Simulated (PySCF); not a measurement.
**C3H8FNSi: NMR shielding calculation**

- system: C3H8FNSi
- method: GIAO PBE0/def2-TZVP NMR shielding, non-relativistic, gas phase (PySCF 2.14.0)

Some settings of this run were made unusual or wrong on purpose. The geometry comes from this level: GFN2-xTB, altered.

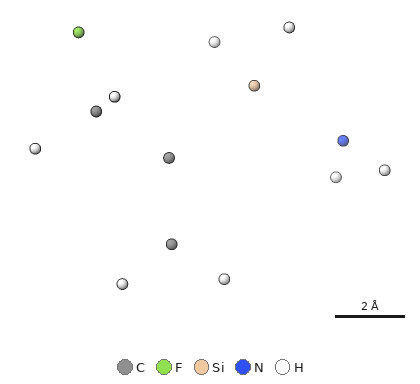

**Figure 1.** The input geometry (stick view, seen at an oblique angle). Sticks are drawn by distance; a stretched bond gets none, so the picture shows separate pieces.

**Input file**
```
{"job": {"kind": "nmr", "xc": "PBE0", "basis": "def2-TZVP", "pop": false, "scf": {"damp": 2.0, "max_cycle": 85}}, "charge": 0, "multiplicity": 1}
C     -1.217840     2.868037    -0.185352
C     -1.118319     0.364995    -0.173266
C     -3.454567    -1.141328    -0.718999
F     -3.399853    -3.443363     0.495435
Si     1.875009    -1.531813     0.457646
N      4.583511     0.255588     0.717476
H     -2.940591     3.907433    -0.539147
H      0.445755     3.994307     0.143487
H     -3.583459    -1.567366    -2.745463
H     -5.184519    -0.183511    -0.102926
H      2.288367    -3.183104    -1.723525
H      1.607020    -2.831454     2.875731
H      4.844554     1.323907     2.269635
H      5.253652     1.166774    -0.812628
```

The first line tells a small driver script what to run in PySCF; the rest is the geometry in Å.

Command:
```bash
OMP_NUM_THREADS=1 python <driver script> task.json out
```

**Log**
```
damping 2.00 in the first 6 cycles
final grid: 111128 points
cycle   1  E = -559.7173488811  dE = -1.519e-01  |g| = 1.484e+00  |ddm| = 2.092e+00
cycle   2  E = -545.3354063456  dE =  1.438e+01  |g| = 4.376e+00  |ddm| = 3.888e+00
cycle   3  E = -433.3221730962  dE =  1.120e+02  |g| = 1.681e+01  |ddm| = 1.027e+01
cycle   4  E = 323.0108713536  dE =  7.563e+02  |g| = 1.658e+01  |ddm| = 3.786e+01
cycle   5  E = 418.7711593595  dE =  9.576e+01  |g| = 2.604e+01  |ddm| = 1.430e+01
cycle   6  E = -431.0941254952  dE = -8.499e+02  |g| = 1.904e+01  |ddm| = 4.567e+01
cycle   7  E = -274.6069072301  dE =  1.565e+02  |g| = 2.549e+01  |ddm| = 6.111e+01
cycle   8  E = -530.2317331322  dE = -2.556e+02  |g| = 4.126e+00  |ddm| = 6.435e+01
cycle   9  E = -464.5188721224  dE =  6.571e+01  |g| = 1.316e+01  |ddm| = 2.654e+01
cycle  10  E = -488.6096453497  dE = -2.409e+01  |g| = 1.066e+01  |ddm| = 4.092e+00
[... 57 cycles left out ...]
cycle  68  E = -560.9543330632  dE = -2.711e-07  |g| = 3.801e-04  |ddm| = 1.737e-03
cycle  69  E = -560.9543332513  dE = -1.882e-07  |g| = 2.802e-04  |ddm| = 1.781e-03
cycle  70  E = -560.9543333184  dE = -6.702e-08  |g| = 5.777e-04  |ddm| = 6.503e-03
cycle  71  E = -560.9543334459  dE = -1.276e-07  |g| = 1.573e-04  |ddm| = 3.390e-03
cycle  72  E = -560.9543334859  dE = -3.993e-08  |g| = 1.046e-04  |ddm| = 1.991e-03
cycle  73  E = -560.9543334856  dE =  2.627e-10  |g| = 1.276e-04  |ddm| = 5.035e-04
cycle  74  E = -560.9543334845  dE =  1.151e-09  |g| = 7.541e-05  |ddm| = 4.557e-04
cycle  75  E = -560.9543334917  dE = -7.258e-09  |g| = 5.838e-05  |ddm| = 4.884e-04
cycle  76  E = -560.9543334943  dE = -2.589e-09  |g| = 3.361e-05  |ddm| = 7.279e-04
cycle  77  E = -560.9543334950  dE = -6.517e-10  |g| = 2.731e-05  |ddm| = 8.259e-05
converged SCF energy = -560.9543334950

GIAO shielding tensors (ppm)
atom      isotropic    diamagn.    paramagn.     s11        s22        s33       span
  0 C    -1073.809     257.717   -1331.526  -2477.856   -548.266   -195.306   2282.550
  1 C    -1504.812     258.165   -1762.977  -8539.135  -1826.765   5851.465  14390.600
  2 C     -761.673     254.788   -1016.461  -1089.549   -710.895   -484.575    604.974
  3 F    -6769.296     471.925   -7241.221 -11426.254  -9304.770    423.137  11849.392
  4 Si    -773.417     872.537   -1645.955  -1083.888   -688.740   -547.625    536.263
  5 N    -2348.992     309.920   -2658.913  -4291.783  -2042.893   -712.301   3579.482
  6 H       11.563      17.832      -6.269    -17.203     21.935     29.957     47.160
  7 H       15.752      18.935      -3.182      3.296     20.966     22.994     19.698
  8 H       20.125      17.859       2.266     10.456     23.116     26.805     16.349
  9 H       15.981      17.373      -1.392      4.609     21.460     21.874     17.264
 10 H       15.237      19.365      -4.127     11.175     16.033     18.503      7.329
 11 H       16.549      19.059      -2.510     14.308     15.580     19.759      5.450
 12 H       13.970      16.956      -2.987     -5.854     19.501     28.262     34.116
 13 H       13.706      17.089      -3.383     -6.658     18.955     28.822     35.480
```

**Outcome**

| quantity | value |
| --- | --- |
| outcome | converged |
| total energy | −560.954333 hartree |
| HOMO | −6.97 eV |
| LUMO | −6.18 eV |
| dipole moment | 10.40 D |
| isotropic shielding, C | −1504.8 to −761.7 ppm |
| isotropic shielding, F | −6769.3 ppm |
| isotropic shielding, Si | −773.4 ppm |
| isotropic shielding, N | −2349.0 ppm |
| isotropic shielding, H | 11.6 to 20.1 ppm |
| hardware | 1 CPU thread, shared host |
| wall time | 49 s |
| peak memory | 0.98 GiB |

Some settings of this run were drawn to be unusual or wrong. It converged; results that depend on the unusual settings are not reference values.
